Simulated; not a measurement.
SiF: geometry relaxation (part 1 of 2)

System: SiF (slab, 4 atoms in the cell).
Method: DFT, r2SCAN, plane waves, PAW, no spin polarisation.

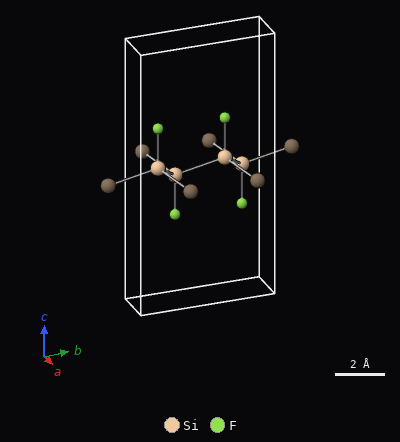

The structure as given in the input (ball-and-stick view of the 1 × 2 repeat of the cell, with the vacuum cut short, seen slightly off an axis; neighbours outside the cell are drawn fainter). Near neighbours in the crystal (not all of them lie inside the picture): Si has 1 F at 1.68 Å and 3 Si at 2.21 Å; F has 1 Si at 1.68 Å.

Key numbers

| quantity | value |
| --- | --- |
| outcome | converged |
| electrons treated | 22 |
| free energy | −2898.9763 eV |
| Fermi energy | −6.085 eV |
| final volume | 425.29 Å³ |
| largest force (length of the vector) at the end | 0.001 eV/Å |
| hardware | 2 threads of Arm Neoverse V1, 24 GiB of memory available, shared host |
| wall time | 91 s (CPU time 3 min) |
| peak memory | 1.4 GiB |

Settings chosen away from the usual ones: basis.ecutwfc = "450 eV". Notes on the run: the cutoff is below the recommended one.

The input
```yaml
crystal:
  lattice:
    - [3.6408, 0.0, 0.0]
    - [-1.8204, 3.1530252901, 0.0]
    - [0.0, 0.0, 22.0]
  atoms:
    - { symbol: Si, position: [0.3333333333, 0.6666666667, 0.4848636364] }
    - { symbol: Si, position: [0.6666666667, 0.3333333333, 0.5151363636] }
    - { symbol: F, position: [0.3333333333, 0.6666666667, 0.4085] }
    - { symbol: F, position: [0.6666666667, 0.3333333333, 0.5915] }
  periodic: [true, true, false]
kpoints:
  mp_grid: { grid: [15, 15, 1] }
scf:
  occupations: { method: fermi_dirac, width: 0.02 }
hamiltonian:
  xc: r2scan
  pseudopotentials: { kind: paw }
output:
  forces: true
  stress: true
relax:
  f_tol: 0.01
  max_steps: 60
  cell: {}
basis:
  ecutwfc: "450 eV"
```

Run as:
```bash
dft run input.yaml --threads 2 --pin off --max-ram 5120MiB --backend cpu --events-out ev --progress --plain --runs-dir out
```

The program's output
```
Warning: crystal.periodic: the lattice vector that does not repeat stood 0.000° off the slab's normal, 22.000 Å along it as the deck builds it. The run solves the slab on a vector along the normal, 31.852 Å long, with every atom where it was (on the deck's vector they left 17.97 Å outside them, and the widest stretch free of ions among them is 1.68 Å). A fractional position that the run reports is one of the run's cell, which starts as this one, and not of the deck's: it goes into a deck with that cell's vectors. The slab on that cell runs as it stands in a deck that lists each atom with its symbol and moment, types crystal.periodic and leaves out crystal.checkpoint, crystal.saddle_side, crystal.structure_sha256, crystal.space_group, crystal.setting, crystal.reduce_to_primitive, crystal.supercell, crystal.defects and each atom's wyckoff. Where those keys changed the vectors of the plane, lay the indices of each lattice_plane and lattice_line anew on these rows. Along the normal they count this vector already. An outside_sphere can name other atoms there (type this run's as sites). In the order of the run's atom list the slab is: crystal.lattice: [[3.6408, 0.0, 0.0], [-1.8204, 3.1530252901, 0.0], [0.0, -0.0, 31.852000000000004]]; position: [0.3333333333, 0.6666666667, 0.33489262843149564]; position: [0.6666666667, 0.3333333333, 0.3558018334547281]; position: [0.3333333333, 0.6666666667, 0.2821486876805224]; position: [0.6666666667, 0.3333333333, 0.4085457742057013];
Warning: basis.ecutwfc = 450 eV is below the records' recommended 500 eV, and the density's cutoff is lower with it unless basis.ecutrho_ratio is high enough to keep the records' density cutoff: compare with a run at a higher cutoff
crystal.periodic: the lattice vector that does not repeat stood 0.000° off the slab's normal, 22.000 Å along it as the deck builds it. The run solves the slab on a vector along the normal, 31.852 Å long, with every atom where it was (on the deck's vector they left 17.97 Å outside them, and the widest stretch free of ions among them is 1.68 Å). A fractional position that the run reports is one of the run's cell, which starts as this one, and not of the deck's: it goes into a deck with that cell's vectors. The slab on that cell runs as it stands in a deck that lists each atom with its symbol and moment, types crystal.periodic and leaves out crystal.checkpoint, crystal.saddle_side, crystal.structure_sha256, crystal.space_group, crystal.setting, crystal.reduce_to_primitive, crystal.supercell, crystal.defects and each atom's wyckoff. Where those keys changed the vectors of the plane, lay the indices of each lattice_plane and lattice_line anew on these rows. Along the normal they count this vector already. An outside_sphere can name other atoms there (type this run's as sites). In the order of the run's atom list the slab is: crystal.lattice: [[3.6408, 0.0, 0.0], [-1.8204, 3.1530252901, 0.0], [0.0, -0.0, 31.852000000000004]]; position: [0.3333333333, 0.6666666667, 0.33489262843149564]; position: [0.6666666667, 0.3333333333, 0.3558018334547281]; position: [0.3333333333, 0.6666666667, 0.2821486876805224]; position: [0.6666666667, 0.3333333333, 0.4085457742057013];
Engine: dft, aarch64-unknown-linux-gnu
Pseudopotentials: kind: paw
Pseudopotential: Si, paw, valence charge 4, recommended cutoff 500 eV (meta_gga), Si.paw
Pseudopotential: F, paw, valence charge 7, recommended cutoff 500 eV (meta_gga), F.paw
Functional definition: r2SCAN
  parameter k0 = 0.174
  parameter k1 = 0.065
  parameter a1 = 4.9479
  exchange = r2scan_x(k0 = k0, k1 = k1, a1 = a1)
  correlation = r2scan_c
Crystal: 4 atoms, lattice volume = 365.646 Å³
Basis set: ecut = 450 eV, 7995 PW (Γ), exchange–correlation on 108×108×900 points (64 copies of the dense FFT grid, shifted against one another)
Bands: 15, of which v1, the nominal top of the filled ones, is band 11 counted from 1 (10 counted from 0)
Symmetry: 12 space group operations
Space group: P-3m1 (ITA 164), of the structure as read, at distance tolerance 7.2e-5 Å
k-points: 27 of 225
Non-local potential: Si, projectors of the file, l = 0: 2, l = 1: 2, l = 2: 2
Non-local potential: F, projectors of the file, l = 0: 2, l = 1: 2, l = 2: 1
PAW form: soft (Blöchl's): semilocal exchange-correlation on the pseudo side does not see the compensation charge
PAW frozen core: Si, regenerated for the run's functional (the file was generated under x = pbe(κ = 0.804, μ = 0.2195149727645171), c = pbe(β = 0.06672455060314922))
PAW frozen core: F, regenerated for the run's functional (the file was generated under x = pbe(κ = 0.804, μ = 0.2195149727645171), c = pbe(β = 0.06672455060314922))
PAW one-centre angular grid: Si, 302 points (default); XC on 160 Gauss nodes
PAW one-centre angular grid: F, 302 points (default); XC on 160 Gauss nodes
Initial density: superposition of atomic densities (neutral atoms: chi_scale 0, normalization atom), corrected by the library's trained network
Initial wavefunctions: pseudopotential atomic-orbital guess
Functional: x = r2scan, c = r2scan; τ floored in thin density (d = 2e-4 eV/Å³)
SCF iter   1: F=—  HF=-2898.265513 eV  |F-HF|=—  |Δ(HF+E_count)|=         —  Δρ=4.43e-3  dr2=7.81e-2  dr2_τ=1.26e-1  ethr=1.77e-3  ⟨swp⟩=12.2  Hψ=3884  notcnv=0
preconditioner: auto → none  [insulator: Δε(μ)=0.362 eV  Ē_g=10.711 eV  σ=0.020 eV  W_gap=1.00  n_scr=16 (ndim 8)  ℏωp=8.2 eV  f_vac=0.795  D(μ)=0.00/eV (n_scr^D=0)  ε∞_Penn≈1.6]
SCF iter   2: F=—  HF=-2898.343119 eV  |F-HF|=—  |Δ(HF+E_count)|=   7.76e-2  Δρ=3.18e-3  dr2=1.81e-2  dr2_τ=2.29e-3  ethr=3.55e-4  ⟨swp⟩=4.4  Hψ=1302  notcnv=0  defer=1
SCF iter   3: F=—  HF=-2898.341929 eV  |F-HF|=—  |Δ(HF+E_count)|=   1.19e-3  Δρ=1.20e-3  dr2=4.50e-3  dr2_τ=2.26e-4  ethr=8.25e-5  ⟨swp⟩=3.7  Hψ=1033  notcnv=0  defer=1
SCF iter   4: F=—  HF=-2898.342304 eV  |F-HF|=—  |Δ(HF+E_count)|=   3.76e-4  Δρ=4.54e-4  dr2=6.11e-4  dr2_τ=2.82e-5  ethr=2.04e-5  ⟨swp⟩=3.3  Hψ=729  notcnv=0
SCF iter   5: F=—  HF=-2898.342490 eV  |F-HF|=—  |Δ(HF+E_count)|=   1.85e-4  Δρ=1.09e-4  dr2=2.18e-5  dr2_τ=1.22e-6  ethr=2.78e-6  ⟨swp⟩=3.2  Hψ=806  notcnv=0
SCF iter   6: F=—  HF=-2898.342524 eV  |F-HF|=—  |Δ(HF+E_count)|=   3.43e-5  Δρ=1.87e-5  dr2=8.93e-7  dr2_τ=4.74e-8  ethr=9.92e-8  ⟨swp⟩=3.4  Hψ=903  notcnv=0
SCF iter   7: F=-2898.342528 eV  HF=-2898.342528 eV  |F-HF|=1.19e-7  |Δ(HF+E_count)|=   4.02e-6  Δρ=2.13e-6  dr2=1.08e-8  dr2_τ=3.62e-10  ethr=4.55e-10  ⟨swp⟩=7.6  Hψ=2178  notcnv=0
SCF 1 converged in 7 iterations: F = -2898.342528 eV  dr2 = 1.08e-8
  greatest PAW one-centre occupation: 0.934 electrons in one spin orbital (limit 2), on the F atom at site 3 (counted from 0), in its partial waves of l = 0
relax step   1: F+E_penalty+E_count = -2898.34252827 eV  Δ(F+E_penalty+E_count) = +0.000e0 eV  max|allowed force component| = 3.332e0 eV/Å  Δτ_max = 0.0000 Å  P = +9.330 N/m  Ω = 365.646 Å³  fix = [c, alpha, beta]  reactions: c +0.000 N/m  (7 SCF iters, dr2 threshold 1.00e-7 eV, accepted)
Crystal: 4 atoms, lattice volume = 394.407 Å³
Basis set: ecut = 450 eV, 8667 PW (Γ), exchange–correlation on 108×108×900 points (64 copies of the dense FFT grid, shifted against one another)
Initial density: handed on by an earlier stage of this run
Initial wavefunctions: those handed on with the density
iter 1 solved again at ethr=9.22e-5 eV; its pass at ethr=3.10e-3 eV (dr2=2.03e-2 eV) is discarded
SCF iter   1: F=—  HF=-2898.613671 eV  |F-HF|=—  |Δ(HF+E_count)|=         —  Δρ=2.92e-3  dr2=2.06e-2  dr2_τ=7.56e-2  ethr=9.22e-5  ⟨swp⟩=3.2  Hψ=4163  notcnv=0
preconditioner: auto → none  [insulator: Δε(μ)=0.672 eV  Ē_g=10.490 eV  σ=0.020 eV  W_gap=1.00  n_scr=16 (ndim 8)  ℏωp=7.9 eV  f_vac=0.802  D(μ)=0.00/eV (n_scr^D=0)  ε∞_Penn≈1.6]
SCF iter   2: F=—  HF=-2898.815018 eV  |F-HF|=—  |Δ(HF+E_count)|=   2.01e-1  Δρ=1.54e-3  dr2=7.68e-3  dr2_τ=2.80e-4  ethr=9.22e-5  ⟨swp⟩=3.9  Hψ=946  notcnv=0
SCF iter   3: F=—  HF=-2898.816069 eV  |F-HF|=—  |Δ(HF+E_count)|=   1.05e-3  Δρ=1.29e-3  dr2=3.95e-3  dr2_τ=3.33e-4  ethr=3.49e-5  ⟨swp⟩=3.3  Hψ=903  notcnv=0
SCF iter   4: F=—  HF=-2898.815391 eV  |F-HF|=—  |Δ(HF+E_count)|=   6.78e-4  Δρ=2.29e-4  dr2=1.27e-4  dr2_τ=1.84e-5  ethr=1.80e-5  ⟨swp⟩=3.3  Hψ=996  notcnv=0
SCF iter   5: F=—  HF=-2898.815361 eV  |F-HF|=—  |Δ(HF+E_count)|=   3.02e-5  Δρ=7.18e-5  dr2=1.18e-5  dr2_τ=1.03e-6  ethr=5.76e-7  ⟨swp⟩=2.6  Hψ=762  notcnv=0
SCF iter   6: F=-2898.815361 eV  HF=-2898.815361 eV  |F-HF|=2.41e-7  |Δ(HF+E_count)|=   6.06e-7  Δρ=1.13e-5  dr2=3.58e-7  dr2_τ=2.46e-8  ethr=1.82e-9  ⟨swp⟩=5.6  Hψ=2508  notcnv=0
SCF 2 converged in 6 iterations: F = -2898.815361 eV  dr2 = 3.58e-7
relax step   2: F+E_penalty+E_count = -2898.81536121 eV  Δ(F+E_penalty+E_count) = -4.728e-1 eV  max|allowed force component| = 1.632e0 eV/Å  Δτ_max = 0.0222 Å  P = +3.460 N/m  Ω = 394.407 Å³  energy of the carried Pulay correction = -9.314e-4 eV  fix = [c, alpha, beta]  reactions: c +0.000 N/m  (6 SCF iters, dr2 threshold 4.00e-7 eV, accepted)
Crystal: 4 atoms, lattice volume = 419.210 Å³
Basis set: ecut = 450 eV, 9147 PW (Γ), exchange–correlation on 108×108×900 points (64 copies of the dense FFT grid, shifted against one another)
iter 1 solved again at ethr=3.19e-4 eV; its pass at ethr=3.10e-3 eV (dr2=7.02e-2 eV) is discarded
SCF iter   1: F=—  HF=-2898.600495 eV  |F-HF|=—  |Δ(HF+E_count)|=         —  Δρ=6.14e-3  dr2=7.14e-2  dr2_τ=6.61e-1  ethr=3.19e-4  ⟨swp⟩=2.4  Hψ=3889  notcnv=0
preconditioner: auto → none  [insulator: Δε(μ)=0.800 eV  Ē_g=10.661 eV  σ=0.020 eV  W_gap=1.00  n_scr=16 (ndim 8)  ℏωp=7.7 eV  f_vac=0.809  D(μ)=0.00/eV (n_scr^D=0)  ε∞_Penn≈1.5]
SCF iter   2: F=—  HF=-2898.947239 eV  |F-HF|=—  |Δ(HF+E_count)|=   3.47e-1  Δρ=2.51e-3  dr2=1.04e-2  dr2_τ=1.63e-3  ethr=3.19e-4  ⟨swp⟩=3.7  Hψ=996  notcnv=0
SCF iter   3: F=—  HF=-2898.948328 eV  |F-HF|=—  |Δ(HF+E_count)|=   1.09e-3  Δρ=1.27e-3  dr2=2.19e-3  dr2_τ=3.85e-4  ethr=4.72e-5  ⟨swp⟩=3.4  Hψ=889  notcnv=0
SCF iter   4: F=—  HF=-2898.948632 eV  |F-HF|=—  |Δ(HF+E_count)|=   3.04e-4  Δρ=3.79e-4  dr2=2.28e-4  dr2_τ=3.54e-5  ethr=9.98e-6  ⟨swp⟩=3.7  Hψ=984  notcnv=0
SCF iter   5: F=—  HF=-2898.948719 eV  |F-HF|=—  |Δ(HF+E_count)|=   8.73e-5  Δρ=8.27e-5  dr2=5.89e-6  dr2_τ=1.50e-6  ethr=1.04e-6  ⟨swp⟩=2.9  Hψ=946  notcnv=0
SCF iter   6: F=-2898.948730 eV  HF=-2898.948730 eV  |F-HF|=6.11e-8  |Δ(HF+E_count)|=   1.08e-5  Δρ=6.86e-6  dr2=6.49e-8  dr2_τ=1.99e-8  ethr=1.82e-9  ⟨swp⟩=5.1  Hψ=2355  notcnv=0
SCF 3 converged in 6 iterations: F = -2898.948730 eV  dr2 = 6.49e-8
  greatest PAW one-centre occupation: 0.935 electrons in one spin orbital (limit 2), on the F atom at site 3 (counted from 0), in its partial waves of l = 0
relax step   3: F+E_penalty+E_count = -2898.94873028 eV  Δ(F+E_penalty+E_count) = -1.334e-1 eV  max|allowed force component| = 3.226e-1 eV/Å  Δτ_max = 0.0664 Å  P = +0.572 N/m  Ω = 419.210 Å³  energy of the carried Pulay correction = -1.680e-3 eV  fix = [c, alpha, beta]  reactions: c +0.000 N/m  (6 SCF iters, dr2 threshold 4.00e-7 eV, accepted)
Crystal: 4 atoms, lattice volume = 420.018 Å³
iter 1 solved again at ethr=4.10e-5 eV; its pass at ethr=3.10e-3 eV (dr2=9.02e-3 eV) is discarded
SCF iter   1: F=—  HF=-2898.997115 eV  |F-HF|=—  |Δ(HF+E_count)|=         —  Δρ=2.47e-3  dr2=9.01e-3  dr2_τ=1.32e-1  ethr=4.10e-5  ⟨swp⟩=3.3  Hψ=3447  notcnv=0
preconditioner: auto → none  [insulator: Δε(μ)=0.804 eV  Ē_g=10.643 eV  σ=0.020 eV  W_gap=1.00  n_scr=16 (ndim 8)  ℏωp=7.7 eV  f_vac=0.806  D(μ)=0.00/eV (n_scr^D=0)  ε∞_Penn≈1.5]
SCF iter   2: F=—  HF=-2898.958231 eV  |F-HF|=—  |Δ(HF+E_count)|=   3.89e-2  Δρ=1.07e-3  dr2=1.33e-3  dr2_τ=2.94e-4  ethr=4.10e-5  ⟨swp⟩=4.6  Hψ=948  notcnv=0
SCF iter   3: F=—  HF=-2898.958770 eV  |F-HF|=—  |Δ(HF+E_count)|=   5.39e-4  Δρ=2.01e-4  dr2=4.57e-5  dr2_τ=1.08e-5  ethr=6.05e-6  ⟨swp⟩=3.6  Hψ=1058  notcnv=0
SCF iter   4: F=—  HF=-2898.958808 eV  |F-HF|=—  |Δ(HF+E_count)|=   3.77e-5  Δρ=1.13e-4  dr2=3.73e-5  dr2_τ=3.19e-6  ethr=2.08e-7  ⟨swp⟩=2.3  Hψ=782  notcnv=0
SCF iter   5: F=—  HF=-2898.958797 eV  |F-HF|=—  |Δ(HF+E_count)|=   1.01e-5  Δρ=1.78e-5  dr2=9.68e-7  dr2_τ=1.43e-7  ethr=1.69e-7  ⟨swp⟩=2.7  Hψ=798  notcnv=0
SCF iter   6: F=-2898.958797 eV  HF=-2898.958797 eV  |F-HF|=1.11e-8  |Δ(HF+E_count)|=   4.01e-8  Δρ=3.00e-6  dr2=2.03e-8  dr2_τ=1.49e-9  ethr=1.82e-9  ⟨swp⟩=6.1  Hψ=1834  notcnv=0
SCF 4 converged in 6 iterations: F = -2898.958797 eV  dr2 = 2.03e-8
relax step   4: F+E_penalty+E_count = -2898.95879742 eV  Δ(F+E_penalty+E_count) = -1.007e-2 eV  max|allowed force component| = 1.165e-1 eV/Å  Δτ_max = 0.0315 Å  P = +0.035 N/m  Ω = 420.018 Å³  energy of the carried Pulay correction = -1.704e-3 eV  fix = [c, alpha, beta]  reactions: c +0.000 N/m  (6 SCF iters, dr2 threshold 4.00e-7 eV, accepted)
Crystal: 4 atoms, lattice volume = 420.954 Å³
iter 1 solved again at ethr=1.91e-6 eV; its pass at ethr=3.10e-3 eV (dr2=4.20e-4 eV) is discarded
SCF iter   1: F=—  HF=-2898.957079 eV  |F-HF|=—  |Δ(HF+E_count)|=         —  Δρ=5.08e-4  dr2=4.23e-4  dr2_τ=5.39e-3  ethr=1.91e-6  ⟨swp⟩=3.6  Hψ=3488  notcnv=0
preconditioner: auto → none  [insulator: Δε(μ)=0.782 eV  Ē_g=10.650 eV  σ=0.020 eV  W_gap=1.00  n_scr=16 (ndim 8)  ℏωp=7.7 eV  f_vac=0.807  D(μ)=0.00/eV (n_scr^D=0)  ε∞_Penn≈1.5]
SCF iter   2: F=—  HF=-2898.959679 eV  |F-HF|=—  |Δ(HF+E_count)|=   2.60e-3  Δρ=2.62e-4  dr2=1.10e-4  dr2_τ=1.41e-5  ethr=1.91e-6  ⟨swp⟩=2.9  Hψ=832  notcnv=0
SCF iter   3: F=—  HF=-2898.959699 eV  |F-HF|=—  |Δ(HF+E_count)|=   2.05e-5  Δρ=1.40e-4  dr2=4.23e-5  dr2_τ=5.37e-6  ethr=4.99e-7  ⟨swp⟩=2.4  Hψ=782  notcnv=0
SCF iter   4: F=—  HF=-2898.959691 eV  |F-HF|=—  |Δ(HF+E_count)|=   7.88e-6  Δρ=2.77e-5  dr2=1.11e-6  dr2_τ=1.34e-7  ethr=1.92e-7  ⟨swp⟩=3.4  Hψ=944  notcnv=0
SCF iter   5: F=-2898.959692 eV  HF=-2898.959692 eV  |F-HF|=8.10e-8  |Δ(HF+E_count)|=   3.42e-7  Δρ=1.11e-5  dr2=2.29e-7  dr2_τ=2.54e-8  ethr=1.82e-9  ⟨swp⟩=6.1  Hψ=1874  notcnv=0
SCF 5 converged in 5 iterations: F = -2898.959692 eV  dr2 = 2.29e-7
relax step   5: F+E_penalty+E_count = -2898.95969160 eV  Δ(F+E_penalty+E_count) = -8.942e-4 eV  max|allowed force component| = 1.647e-2 eV/Å  Δτ_max = 0.0067 Å  P = +0.041 N/m  Ω = 420.954 Å³  energy of the carried Pulay correction = -1.731e-3 eV  fix = [c, alpha, beta]  reactions: c +0.000 N/m  (5 SCF iters, dr2 threshold 4.00e-7 eV, accepted)
Crystal: 4 atoms, lattice volume = 421.330 Å³
Basis set: ecut = 450 eV, 9171 PW (Γ), exchange–correlation on 108×108×900 points (64 copies of the dense FFT grid, shifted against one another)
iter 1 solved again at ethr=3.36e-8 eV; its pass at ethr=3.10e-3 eV (dr2=7.38e-6 eV) is discarded
SCF iter   1: F=—  HF=-2898.959666 eV  |F-HF|=—  |Δ(HF+E_count)|=         —  Δρ=4.05e-5  dr2=6.86e-6  dr2_τ=2.16e-5  ethr=3.36e-8  ⟨swp⟩=3.4  Hψ=3299  notcnv=0
preconditioner: auto → none  [insulator: Δε(μ)=0.793 eV  Ē_g=10.641 eV  σ=0.020 eV  W_gap=1.00  n_scr=16 (ndim 8)  ℏωp=7.7 eV  f_vac=0.807  D(μ)=0.00/eV (n_scr^D=0)  ε∞_Penn≈1.5]
SCF iter   2: F=—  HF=-2898.959707 eV  |F-HF|=—  |Δ(HF+E_count)|=   4.04e-5  Δρ=2.39e-5  dr2=1.75e-6  dr2_τ=9.12e-8  ethr=3.12e-8  ⟨swp⟩=2.1  Hψ=733  notcnv=0
SCF iter   3: F=—  HF=-2898.959707 eV  |F-HF|=—  |Δ(HF+E_count)|=   1.80e-7  Δρ=1.58e-5  dr2=5.43e-7  dr2_τ=6.87e-8  ethr=7.96e-9  ⟨swp⟩=2.4  Hψ=724  notcnv=0
SCF iter   4: F=-2898.959707 eV  HF=-2898.959707 eV  |F-HF|=1.97e-8  |Δ(HF+E_count)|=   7.63e-8  Δρ=2.70e-6  dr2=1.12e-8  dr2_τ=2.63e-9  ethr=7.71e-11  ⟨swp⟩=5.2  Hψ=2454  notcnv=0
SCF 6 converged in 4 iterations: F = -2898.959707 eV  dr2 = 1.12e-8
```
